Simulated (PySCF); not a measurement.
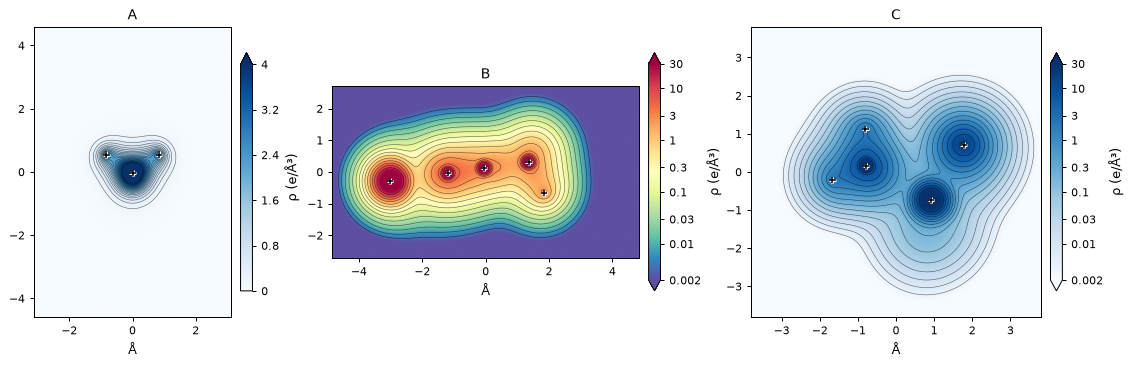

The total electron density of 3 systems, each on a plane through atoms (crosses mark nuclei in the plane).

Computed with wB97M-D3(BJ)/def2-TZVPD, SCF density, gas phase in PySCF.

System 1: C₂H₃NZn (charge +2), the plane of atoms C3, C2 and H5. Geometry: PBE0-D3(BJ)/def2-TZVPD.

```xyz
7

Zn   -0.6061    0.0328   -0.2483
C    -1.7879    1.1739   -4.3343
C    -1.4097    0.8063   -3.0180
N    -1.0996    0.5063   -1.9468
H    -1.3600    0.4545   -5.0461
H    -2.8837    1.1657   -4.4119
H    -1.4075    2.1816   -4.5510
```

System 2: AlF₃H₂O, the plane of atoms Al2, O5 and H7. Geometry: PBE0-D3(BJ)/def2-SVPD.

```xyz
7

F    -0.5572    0.6656   -1.4418
Al    0.3573   -0.1225   -0.2766
F     1.6031    0.7279    0.4441
F    -0.3649   -1.2975    0.6685
O     1.2791   -1.1927   -1.5933
H     1.9356   -1.8830   -1.4642
H     1.1319   -1.0105   -2.5279
```

System 3: ClF···NH₃, the plane of atoms H5, N3 and H6. Geometry: PBE0-D3(BJ)/def2-TZVPD.

```xyz
6

Cl    0.8648    0.3186   -0.8047
F     0.1004   -0.4214    0.5235
N     1.8549    1.2832   -2.5301
H     1.1835    1.3966   -3.2783
H     2.2076    2.1892   -2.2506
H     2.6210    0.7031   -2.8464
```

Match each panel to its system.

Answer. Panel A is system 3, ClF···NH₃: the plane holds N and H. N–H (1.01 Å): ρ at the midpoint is about 2.9 e/Å³. Panel B is system 1, C₂H₃NZn: the plane holds Zn, C, N and H. C–N (1.15 Å): ρ is about 3.6 e/Å³ halfway. Panel C is system 2, AlF₃H₂O: the plane holds F, Al, O and H. Al–F (1.68 Å): ρ is about 0.86 e/Å³ halfway.

Time and hardware: 3 timed runs behind this (inputs of 6 to 7 atoms) took 23 to 48 s of wall time each, on one thread of Intel Xeon Platinum 8259CL or Intel Xeon Platinum 8488C. The hosts were shared with other jobs, which can slow a run.
